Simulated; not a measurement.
The system is Ru(0001).

The structure is that after relaxation.

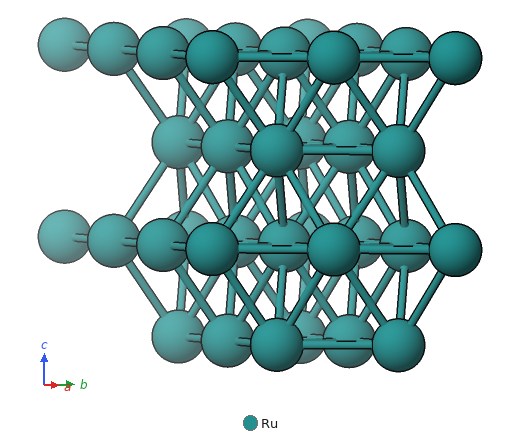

The structure (ruthenium teal). 3×2×1 cells are drawn. Some periodic images of atoms are drawn too.

The cell holds 4 atoms: 4 Ru. Cell: a = 2.700 Å, b = 2.700 Å, c = 24.415 Å, α = 90.0°, β = 90.0°, γ = 60.0°. Vacuum lies along c.

```xyz
4
Lattice="2.7000 0.0000 0.0000 1.3500 2.3383 0.0000 0.0000 0.0000 24.4152" Properties=species:S:1:pos:R:3
Ru    2.7000    1.5588    9.0000
Ru    0.0000    0.0000   11.1384
Ru    2.7000    1.5588   13.2962
Ru    0.0000    0.0000   15.3813
```

Method: plane-wave DFT, PBE, built-in PAW. Run with cutoff 420 eV, 12×12×1 k-mesh, smearing width 0.1 eV, metal Ru, face 0001, adsorbate S, site fcc, 4 layers, coverage 0. Values taken over the cell's volume include its vacuum.

Running mean over 2.138 Å of the planar mean; the ramp of the sawtooth is left out.

**Question.** Give the electron's electrostatic potential energy less the Fermi level against z at this level of theory.

In the vacuum the potential turns flat, and its height over the Fermi level, 5.08 eV, is the work function of the face beside that plateau.

Electron's electrostatic potential energy less the Fermi level against z:

```
z (Å)  electron's electrostatic potential energy less the Fermi level (eV)
    4                                                                 5.07
    6                                                                 4.98
    8                                                                -6.27
   10                                                                -14.6
   12                                                                -14.6
   14                                                                -15.4
   16                                                                -11.4
   18                                                                 4.81
   20                                                                 5.04
```

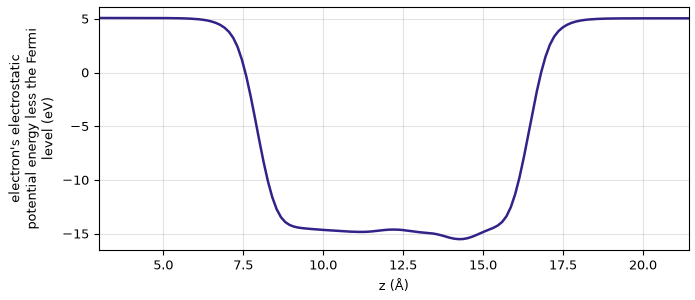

Electron's electrostatic potential energy less the Fermi level, plotted against z.

Wall times in the study that this comes from, which may hold more runs than are used here (PBE, cutoff 420 eV), all on 4 threads of Arm Neoverse V1, shared host:

| run | formula | atoms | k-mesh | wall time |
| --- | --- | --- | --- | --- |
| relaxation of atoms | Ru | 4 | 12×12×1 | 11 s |
| relaxation of atoms and DOS | Ru16S | 17 | 6×6×1 | 2.6 min |
| relaxation of atoms | Ru4S | 5 | 12×12×1 | 21 s |

[Logs are printed without paths, hosts, clocks, repeated set-up lines and the standing remarks that a program may print on its own settings, such as how far it seeks lower states.]

[Hosts, paths, dates, database ids (printed as entryN), source tags and the programs' standing remarks are cut or masked in the printed files.]

[Maps of the electrostatic potential energy from the program leave out the sawtooth potential of an applied field or a dipole correction, so their vacuum need not be flat; planar profiles and work functions include it.]
